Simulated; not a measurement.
# Layer-resolved density of states of 1T-MnSe₂ monolayer

The density of states of 1T-MnSe₂ monolayer, projected onto the atoms of each layer (PBE-D3(BJ), 18 × 18 k-points in the plane). Symbols along the top name the layers, the dashed line is the Fermi level. The brightest or darkest 1 % of values share one colour.

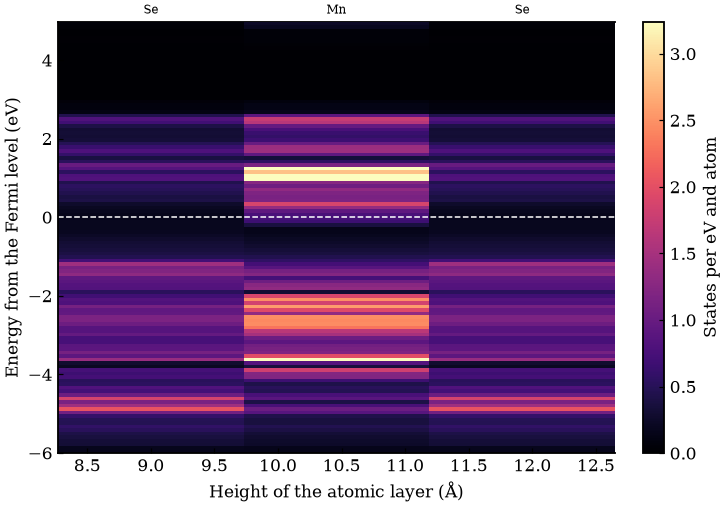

Within 1 eV of the Fermi level the Mn layer at 10.5 Å has the most states, 0.97 per eV and atom, and the Se layers at 9.0 and 11.9 Å the fewest, 0.33. The sheet is a model: the run doesn't tell whether it can be made.

Unless a measurement is named, the values are calculated.

The run (SCF, bands and DOS, PBE-D3(BJ), spin-polarised, MnSe2, 3 atoms, k-mesh 18×18×1, cutoff 420 eV) took 28 s on 2 threads of Intel Xeon Platinum 8488C (Sapphire Rapids), shared host.
